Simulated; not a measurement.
## Geometry relaxation of NaB2

NaB2 (I4/mmm, 3 atoms in the cell), computed with DFT, PBE, plane waves, PAW, no spin polarisation.

The structure was built on a prototype by a generator; it need not be a known phase.

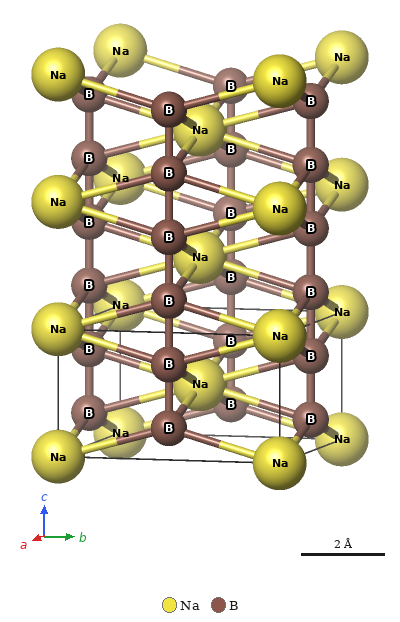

The starting structure (ball-and-stick view of the cell 2 times as large as that of the calculation, set on its symmetry axes, repeated 1 × 1 × 3, seen slightly off an axis).

Results in brief:

| quantity | value |
| --- | --- |
| outcome | converged |
| space group (tolerance 0.01 Å) | I4/mmm (139) |
| electrons treated | 15 |
| free energy | −1797.1660 eV |
| Fermi energy | 3.171 eV |
| gap on the k-point mesh | none (metallic) |
| pressure | 0.01 GPa |
| final volume | 47.47 Å³ |
| largest force (length of the vector) at the end | under 0.001 eV/Å |
| final cell | a = 4.207 Å, b = 4.207 Å, c = 4.207 Å, α = 97.82°, β = 97.82°, γ = 136.70° |
| hardware | 1 thread of Intel Xeon @ 2.50GHz (Skylake/Cascade Lake), 192 GiB of memory available, shared host |
| wall time | 79 s |
| peak memory | 0.61 GiB |

Remarks:

Settings chosen away from the usual ones: scf.mixing.algorithm set to msr1; scf.mixing.beta set to 0.3.

Input file:
```yaml
crystal:
  lattice:
    - [-2.7808722867, 2.7808722867, 1.5491244251]
    - [2.7808722867, -2.7808722867, 1.5491244251]
    - [2.7808722867, 2.7808722867, -1.5491244251]
  atoms:
    - { symbol: Na, position: [0.0, 0.0, 0.0] }
    - { symbol: B, position: [0.75, 0.25, 0.5] }
    - { symbol: B, position: [0.25, 0.75, 0.5] }
basis:
  ecutwfc: 420
kpoints:
  mp_grid: { grid: [18, 18, 18] }
hamiltonian:
  xc: pbe
scf:
  occupations: { method: gaussian, width: 0.1 }
  mixing: { algorithm: msr1, beta: 0.3 }
output:
  forces: true
  eigenvalues: true
  stress: true
relax:
  adjacent_minimum: "off"
  f_tol: 0.01
  max_steps: 80
  cell: { stress_tol: 0.05 }
```

Launched with:
```bash
dft run input.yaml --threads 1 --pin off --max-ram 2560MiB --backend cpu --events-out ev --progress --plain --runs-dir out
```

What the program printed:
```
Engine: dft, x86_64-unknown-linux-gnu
Pseudopotentials: kind: paw
Pseudopotential: Na, paw, valence charge 9, recommended cutoff 420 eV (normal), Na.paw
Pseudopotential: B, paw, valence charge 3, recommended cutoff 420 eV (normal), B.paw
Functional definition: PBE
  parameter kappa = 0.804
  parameter beta = 0.06672455060314922
  exchange = pbe_x(kappa = kappa, mu = beta*pi^2/3)
  correlation = pbe_c(beta = beta)
Crystal: 3 atoms, lattice volume = 47.919 Å³
Basis set: ecut = 420 eV, 925 PW (Γ), exchange–correlation on 60×60×60 points (8 copies of the dense FFT grid, shifted against one another)
Bands: 12, of which v1, the nominal top of the filled ones, is band 8 counted from 1 (7 counted from 0)
Symmetry: 16 space group operations
Space group: I4/mmm (ITA 139), of the structure as read, at distance tolerance 3.6e-5 Å
k-points: 480 of 5832
Non-local potential: Na, projectors of the file, l = 0: 3, l = 1: 2, l = 2: 1
Non-local potential: B, projectors of the file, l = 0: 2, l = 1: 2, l = 2: 1
PAW form: soft (Blöchl's): semilocal exchange-correlation on the pseudo side does not see the compensation charge
PAW one-centre angular grid: Na, 110 points (default); XC on 64 Gauss nodes
PAW one-centre angular grid: B, 110 points (default); XC on 64 Gauss nodes
Initial density: superposition of atomic densities (neutral atoms: chi_scale 0, normalization atom), corrected by the library's trained network
Initial wavefunctions: pseudopotential atomic-orbital guess
Functional: x = pbe(κ = 0.804, μ = 0.2195149727645171), c = pbe(β = 0.06672455060314922)
SCF iter   1: F=—  HF=-1797.164270 eV  |F-HF|=—  |Δ(HF+E_count)|=         —  Δρ=3.73e-3  dr2=4.09e-3  ethr=1.77e-3  ⟨swp⟩=5.0  Hψ=31736  notcnv=0
preconditioner: auto → none  [metal: Δε(μ)=0.015 eV  Ē_g=9.736 eV  σ=0.100 eV  W_gap=0.08  n_scr=4 (ndim 8)  ℏωp=14.2 eV  f_vac=0.000  D(μ)=0.75/eV (n_scr^D=4)  sad-step TF]
SCF iter   2: F=—  HF=-1797.164368 eV  |F-HF|=—  |Δ(HF+E_count)|=   9.74e-5  Δρ=2.86e-3  dr2=2.48e-3  ethr=2.73e-5  ⟨swp⟩=1.2  Hψ=9833  notcnv=0
SCF iter   3: F=—  HF=-1797.164910 eV  |F-HF|=—  |Δ(HF+E_count)|=   5.42e-4  Δρ=4.56e-4  dr2=5.32e-5  ethr=1.65e-5  ⟨swp⟩=2.1  Hψ=6787  notcnv=0
SCF iter   4: F=—  HF=-1797.164899 eV  |F-HF|=—  |Δ(HF+E_count)|=   1.05e-5  Δρ=1.23e-4  dr2=4.07e-6  ethr=3.54e-7  ⟨swp⟩=2.0  Hψ=8688  notcnv=0
SCF iter   5: F=—  HF=-1797.164905 eV  |F-HF|=—  |Δ(HF+E_count)|=   5.77e-6  Δρ=2.93e-5  dr2=3.08e-7  ethr=2.72e-8  ⟨swp⟩=2.5  Hψ=8068  notcnv=0
SCF iter   6: F=-1797.164906 eV  HF=-1797.164906 eV  |F-HF|=1.10e-8  |Δ(HF+E_count)|=   5.52e-7  Δρ=6.93e-6  dr2=1.11e-8  ethr=6.67e-10  ⟨swp⟩=7.2  Hψ=27322  notcnv=0
SCF 1 converged in 6 iterations: F = -1797.164906 eV  dr2 = 1.11e-8
  greatest PAW one-centre occupation: 0.999 electrons in one spin orbital (limit 2), on the Na atom at site 0 (counted from 0), in its partial waves of l = 0
relax step   1: F+E_penalty+E_count = -1797.16490566 eV  Δ(F+E_penalty+E_count) = +0.000e0 eV  max|allowed force component| = 6.505e-19 eV/Å  Δτ_max = 0.0000 Å  P = +0.070 GPa  Ω = 47.919 Å³  (6 SCF iters, dr2 threshold 1.00e-7 eV, accepted)
Crystal: 3 atoms, lattice volume = 47.428 Å³
Initial density: handed on by an earlier stage of this run
Initial wavefunctions: those handed on with the density
iter 1 solved again at ethr=1.06e-6 eV; its pass at ethr=3.10e-3 eV (dr2=1.60e-4 eV) is discarded
SCF iter   1: F=—  HF=-1797.166208 eV  |F-HF|=—  |Δ(HF+E_count)|=         —  Δρ=4.90e-4  dr2=1.21e-4  ethr=1.06e-6  ⟨swp⟩=2.3  Hψ=38673  notcnv=0
preconditioner: auto → none  [metal: Δε(μ)=0.004 eV  Ē_g=9.751 eV  σ=0.100 eV  W_gap=0.02  n_scr=4 (ndim 8)  ℏωp=14.3 eV  f_vac=0.000  D(μ)=0.72/eV (n_scr^D=4)]
SCF iter   2: F=—  HF=-1797.166196 eV  |F-HF|=—  |Δ(HF+E_count)|=   1.17e-5  Δρ=3.20e-4  dr2=3.42e-5  ethr=8.05e-7  ⟨swp⟩=1.1  Hψ=5927  notcnv=0
SCF iter   3: F=—  HF=-1797.166199 eV  |F-HF|=—  |Δ(HF+E_count)|=   3.32e-6  Δρ=9.90e-5  dr2=1.58e-6  ethr=2.28e-7  ⟨swp⟩=2.0  Hψ=6741  notcnv=0
SCF iter   4: F=-1797.166201 eV  HF=-1797.166201 eV  |F-HF|=4.96e-9  |Δ(HF+E_count)|=   1.19e-6  Δρ=4.46e-6  dr2=1.28e-8  ethr=2.00e-9  ⟨swp⟩=6.2  Hψ=26415  notcnv=0
SCF 2 converged in 4 iterations: F = -1797.166201 eV  dr2 = 1.28e-8
relax step   2: F+E_penalty+E_count = -1797.16620059 eV  Δ(F+E_penalty+E_count) = -1.295e-3 eV  max|allowed force component| = 3.614e-19 eV/Å  Δτ_max = 0.0000 Å  P = +0.084 GPa  Ω = 47.428 Å³  energy of the carried Pulay correction = +2.805e-4 eV  (4 SCF iters, dr2 threshold 3.00e-7 eV, accepted)
Crystal: 3 atoms, lattice volume = 47.468 Å³
iter 1 solved again at ethr=8.06e-8 eV; its pass at ethr=3.10e-3 eV (dr2=1.21e-5 eV) is discarded
SCF iter   1: F=—  HF=-1797.166193 eV  |F-HF|=—  |Δ(HF+E_count)|=         —  Δρ=1.24e-4  dr2=1.23e-5  ethr=8.06e-8  ⟨swp⟩=1.0  Hψ=33087  notcnv=0
preconditioner: auto → none  [metal: Δε(μ)=0.001 eV  Ē_g=9.740 eV  σ=0.100 eV  W_gap=0.01  n_scr=4 (ndim 8)  ℏωp=14.3 eV  f_vac=0.000  D(μ)=0.72/eV (n_scr^D=4)]
SCF iter   2: F=—  HF=-1797.166192 eV  |F-HF|=—  |Δ(HF+E_count)|=   9.82e-7  Δρ=6.08e-5  dr2=2.51e-6  ethr=8.06e-8  ⟨swp⟩=1.5  Hψ=6322  notcnv=0
SCF iter   3: F=-1797.166191 eV  HF=-1797.166191 eV  |F-HF|=7.13e-9  |Δ(HF+E_count)|=   9.19e-7  Δρ=8.89e-6  dr2=2.05e-8  ethr=7.41e-10  ⟨swp⟩=3.1  Hψ=21959  notcnv=0
SCF 3 converged in 3 iterations: F = -1797.166191 eV  dr2 = 2.05e-8
relax step   3: F+E_penalty+E_count = -1797.16619063 eV  Δ(F+E_penalty+E_count) = +9.959e-6 eV  max|allowed force component| = 4.337e-19 eV/Å  Δτ_max = 0.0000 Å  P = +0.015 GPa  Ω = 47.468 Å³  energy of the carried Pulay correction = +2.557e-4 eV  (3 SCF iters, dr2 threshold 1.11e-7 eV, accepted)
Initial wavefunctions: pseudopotential atomic-orbital guess (no wavefunctions were taken with the density)
iter 1 solved again at ethr=4.66e-8 eV; its pass at ethr=3.10e-3 eV (dr2=7.00e-6 eV) is discarded
SCF iter   1: F=—  HF=-1797.165954 eV  |F-HF|=—  |Δ(HF+E_count)|=         —  Δρ=1.83e-5  dr2=3.14e-8  ethr=4.66e-8  ⟨swp⟩=3.7  Hψ=48954  notcnv=0
preconditioner: auto → none  [metal: Δε(μ)=0.002 eV  Ē_g=9.742 eV  σ=0.100 eV  W_gap=0.01  n_scr=4 (ndim 8)  ℏωp=14.3 eV  f_vac=0.000  D(μ)=0.72/eV (n_scr^D=4)]
SCF iter   2: F=—  HF=-1797.165957 eV  |F-HF|=—  |Δ(HF+E_count)|=   2.59e-6  Δρ=1.30e-5  dr2=1.56e-8  ethr=2.10e-10  ⟨swp⟩=2.1  Hψ=8871  notcnv=0
SCF iter   3: F=—  HF=-1797.165957 eV  |F-HF|=—  |Δ(HF+E_count)|=   1.28e-7  Δρ=5.49e-7  dr2=1.18e-10  ethr=1.04e-10  ⟨swp⟩=2.0  Hψ=7473  notcnv=0
SCF iter   4: F=-1797.165957 eV  HF=-1797.165957 eV  |F-HF|=6.50e-11  |Δ(HF+E_count)|=  7.37e-11  Δρ=2.93e-7  dr2=1.62e-11  ethr=1.00e-12  ⟨swp⟩=7.0  Hψ=27395  notcnv=0
SCF 4 converged in 4 iterations: F = -1797.165957 eV  dr2 = 1.62e-11
relax step   4: F+E_penalty+E_count = -1797.16595690 eV  Δ(F+E_penalty+E_count) = +2.337e-4 eV  max|allowed force component| = 2.168e-19 eV/Å  Δτ_max = 0.0000 Å  P = +0.010 GPa  Ω = 47.468 Å³  stress off target by 3.70e-2 GPa  SCF on the basis re-selected at this cell (its energy is not comparable with the rows above)  (4 SCF iters)
```

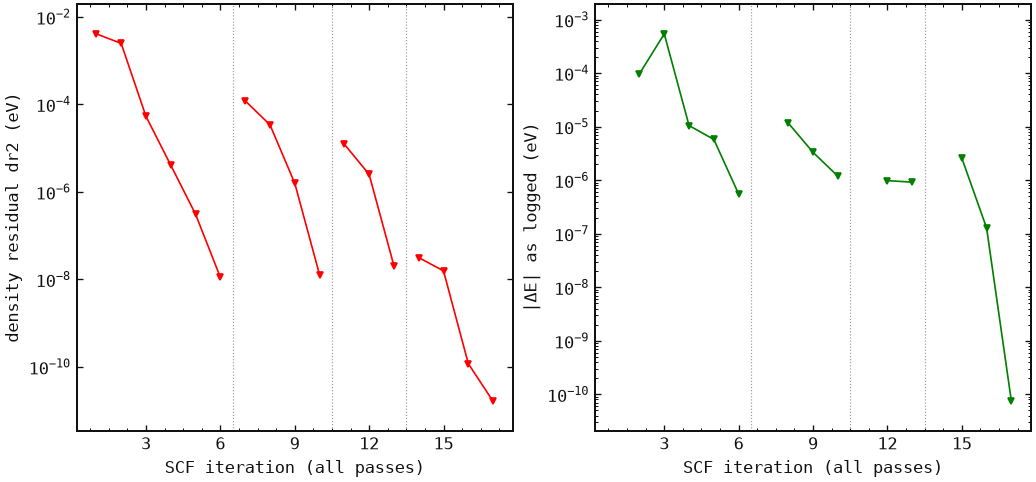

Convergence of the self-consistent field: density residual dr2 and size of the energy change against the SCF iteration. The dotted lines part the SCF passes of the relaxation: geometry steps, rejected trials and re-solves on a re-selected basis. The passes take 6, 4, 3 and 4 iterations.

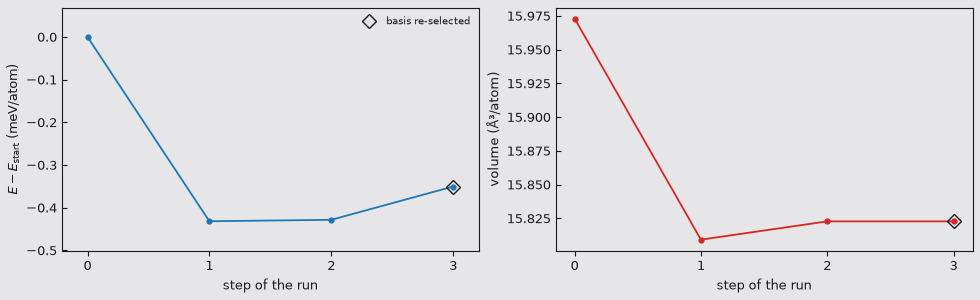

Progress of the relaxation, step by step (the first geometry is step 0 here and step 1 in the log).

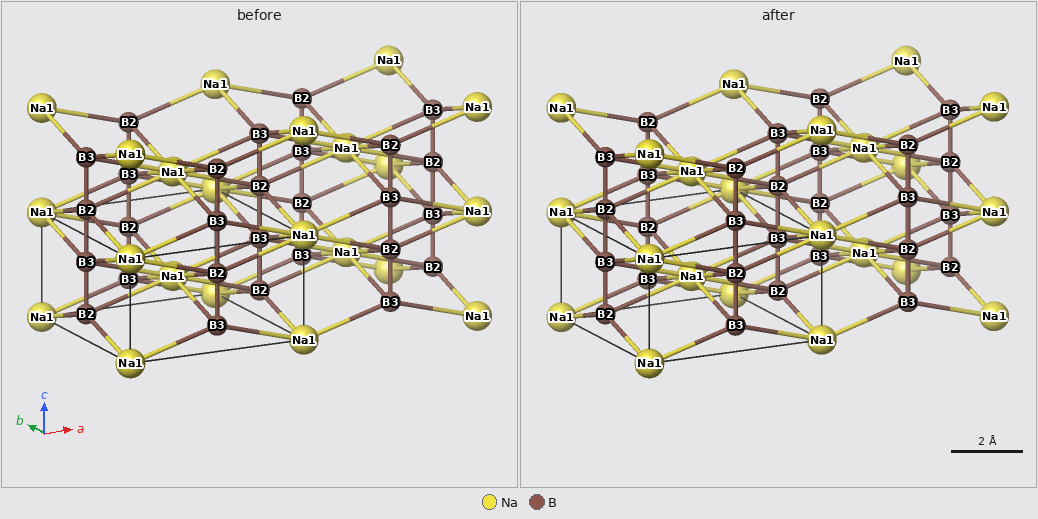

Before (left) and after (right) the relaxation, at one scale (ball-and-stick view of the cell 2 times as large as that of the calculation, set on its symmetry axes, repeated 2 × 1 × 2, seen at an oblique angle). Over 2 geometry steps the energy falls by 0.4 meV per atom. All forces vanish by symmetry, so only the cell relaxes. The pressure goes from 0.07 to 0.01 GPa. The atoms keep their places relative to the cell (all moves are under 0.005 Å). The volume changes by −0.9 %, with a = b 5.562 → 5.530 Å (−0.6 %), c 3.098 → 3.104 Å (+0.2 %). Among the contacts that change: Na1–B2 2.887 → 2.872 Å. The space group stays I4/mmm (No. 139). A last SCF at the same geometry on a re-selected plane-wave basis shifts the energy by +0.1 meV per atom. (Atoms are counted from 1 in the order of the input.)

```
basis re-selected at this cell: Δ(F+E_penalty+E_count) = +2.337e-4 eV, ΔP = -0.005 GPa vs the last step (what re-selecting the basis moved, of the pressure what is left beyond the Pulay correction that the steps carried, after the strain that the cell walked since its last selection, with what the two solves' SCF thresholds leave and, on support functions, any second-order correction that the steps lacked; it is no measure of the basis error at this ecutwfc). This SCF's stress stands 3.70e-2 GPa from its target on what of the cell is left free (relax.cell.stress_tol is 5.00e-2 GPa) and its largest allowed force component is 2.17e-19 eV/Å (relax.f_tol is 1.00e-2 eV/Å): within both
SCF converged after 4 iterations
Free energy (F): -1797.165957 eV
Harris-Foulkes:  -1797.165957 eV  (|F-HF|=6.50e-11)
Internal energy: -1797.162347 eV  (E = F + TS)
E sigma→0 (E₀):  -1797.164152 eV
Entropy (-TS):   -0.003610 eV (-1.203 meV/atom)
Fermi energy:    3.171457 eV
--- Per-component energies (eV) ---
  E_band       = -227.212745
  E_kinetic    = 212.202756
  E_local      = -1431.553413  (includes V_loc(G=0)·N_el)
  E_nonlocal   = 141.006973
  E_hartree    = 509.635285
  E_xc         = -100.679242
  E_vxc        = -122.790274  (∫ρ·V_xc dr)
  E_paw        = -420.536442  (= ΣΔE_a)
  E_vpaw       = -45.349292  (= ΣTr[D̂ρ^β])
  E_aug_tail   = -0.000026  (compensation charges beyond the density's cutoff)
  E_ewald      = -707.238238
  E_smearing   = -0.003610  (= −TS)
  E_closure    = 0.000000  (closes the sum)
  Σ components = -1797.165957   (vs F -1797.165957, Δ=0.00e0)
--- Forces (eV/Å), atoms counted from 1 ---
  atom   1  Na    -0.00000000     0.00000000     0.00000000
  atom   2  B     -0.00000000     0.00000000     0.00000000
  atom   3  B      0.00000000    -0.00000000     0.00000000
  max |Σ_I F_I| component: 7.89e-31 eV/Å
--- Stress (GPa, compression-positive) ---
       -0.003854      -0.000000       0.000000
       -0.000000      -0.003854       0.000000
        0.000000       0.000000       0.036957
  P = ⅓ Tr σ = 0.0097 GPa (0.097 kbar)
--- Band table (eV; the first three rows and the last of 480) ---
  k-point 0: bands = ["-48.5932", "-20.5194", "-20.4823", "-20.4823", "-6.1384", "0.4807", "2.0689", "2.0689", "6.1438", "8.9342", "11.8051", "12.7674"]
  k-point 1: bands = ["-48.5932", "-20.5195", "-20.4827", "-20.4823", "-6.1246", "0.4792", "1.9625", "2.0745", "6.2393", "9.0092", "11.7600", "12.7623"]
  k-point 2: bands = ["-48.5932", "-20.5195", "-20.4837", "-20.4822", "-6.0843", "0.4747", "1.6811", "2.0907", "6.4870", "9.2275", "11.6513", "12.7477"]
  k-point 479: bands = ["-48.5928", "-20.5209", "-20.4916", "-20.4916", "-5.2253", "0.3606", "0.3664", "0.3664", "6.0360", "10.4443", "13.5400", "13.5400"]
--- Relaxed structure (3 steps of the walk, 3 accepted, 1 SCFs on fresh bases) ---
  F+E_penalty+E_count = -1797.16595690 eV   max|allowed force component| = 2.168e-19 eV/Å   (the final SCF, on the basis selected at the relaxed cell)
  cell:  # Å, volume = 47.4684 Å³
    - [-2.7651158563365144, 2.7651158563365144, 1.5520941577713276]
    - [2.7651158563365144, -2.7651158563365144, 1.5520941577713276]
    - [2.7651158563365144, 2.7651158563365144, -1.5520941577713276]
  atoms:
    - { symbol: Na, position: [-3.783668233114007e-36, 6.981271582394463e-36, 1.09678392047013e-35] }
    - { symbol: B, position: [0.75, 0.24999999999999994, 0.49999999999999994] }
    - { symbol: B, position: [0.24999999999999994, 0.75, 0.49999999999999994] }
```

Trajectory as extended XYZ (Å, eV, eV/Å), 4 frames, from step=1 to step=4:
```
3
Lattice="-2.7809 2.7809 1.5491 2.7809 -2.7809 1.5491 2.7809 2.7809 -1.5491" Properties=species:S:1:pos:R:3:forces:R:3 step=1 energy=-1797.16491 pressure_GPa=0.07
Na    0.0000    0.0000    0.0000    0.0000   0.0000   0.0000
B     0.0000    2.7809    0.7746    0.0000   0.0000   0.0000
B     2.7809    0.0000    0.7746    0.0000   0.0000   0.0000
3
Lattice="-2.7644 2.7644 1.5515 2.7644 -2.7644 1.5515 2.7644 2.7644 -1.5515" Properties=species:S:1:pos:R:3:forces:R:3 step=2 energy=-1797.16620 pressure_GPa=0.08
Na    0.0000    0.0000    0.0000    0.0000   0.0000   0.0000
B     0.0000    2.7644    0.7758    0.0000   0.0000   0.0000
B     2.7644    0.0000    0.7758    0.0000   0.0000   0.0000
3
Lattice="-2.7651 2.7651 1.5521 2.7651 -2.7651 1.5521 2.7651 2.7651 -1.5521" Properties=species:S:1:pos:R:3:forces:R:3 step=3 energy=-1797.16619 pressure_GPa=0.01
Na    0.0000    0.0000    0.0000    0.0000   0.0000   0.0000
B     0.0000    2.7651    0.7760    0.0000   0.0000   0.0000
B     2.7651    0.0000    0.7760    0.0000   0.0000   0.0000
3
Lattice="-2.7651 2.7651 1.5521 2.7651 -2.7651 1.5521 2.7651 2.7651 -1.5521" Properties=species:S:1:pos:R:3:forces:R:3 step=4 energy=-1797.16596 pressure_GPa=0.01
Na    0.0000    0.0000    0.0000    0.0000   0.0000   0.0000
B     0.0000    2.7651    0.7760    0.0000   0.0000   0.0000
B     2.7651    0.0000    0.7760    0.0000   0.0000   0.0000
```
